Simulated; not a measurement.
# A look at 43CaO–43SiO₂–14Al₂O₃ (mol %) glass

A 43CaO–43SiO₂–14Al₂O₃ (mol %) glass at 2.82 g/cm³. 160 atoms were melted at 4500 K with the pair potential of Pedone and co-workers (2006) and cooled to 300 K at 20 K/ps. After that cell and atoms were relaxed with PBE. The frame is the periodic cell; solids at its faces reach over the edge.

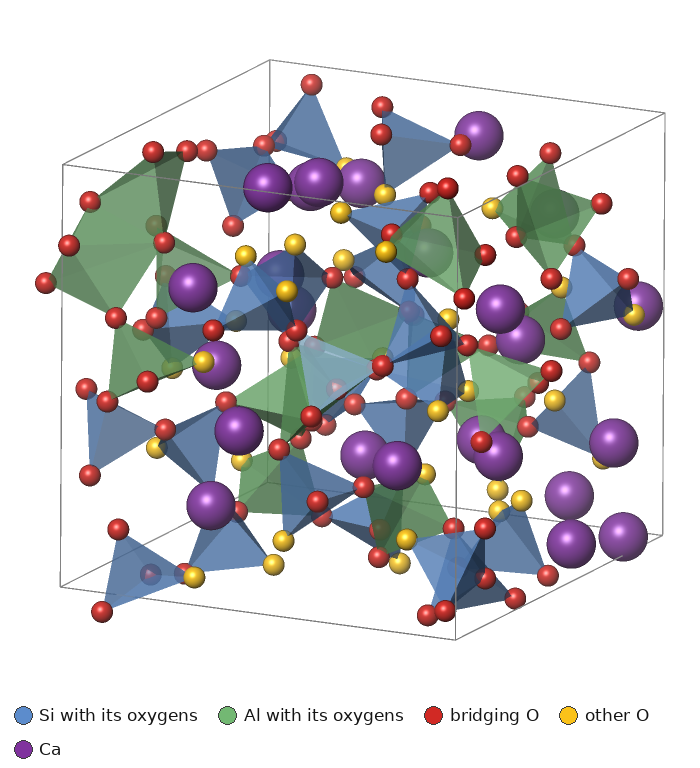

Each solid has a Si or Al atom inside and that atom's oxygens at its corners. 63 of the 96 oxygens (red) bridge: they belong to two or more such atoms. The other 33 (yellow) don't. Of the 69 pairs of neighbouring polyhedra, 67 share a corner and 2 an edge. From a yellow oxygen the nearest Ca is 2.3 Å away on average, from a red one 2.7 Å: Ca sits where the network is cut. Real glass of this kind has fewer aluminium atoms without exactly four oxygens; some of these come from the fast quench.

Values given without a source come from calculations.

Cost of the run (cell relaxation, PBE, Ca3Al2Si3O12, 160 atoms, k-mesh 1×1×1, cutoff 420 eV): 11 min of wall time on 4 threads of Arm Neoverse V1, shared host.
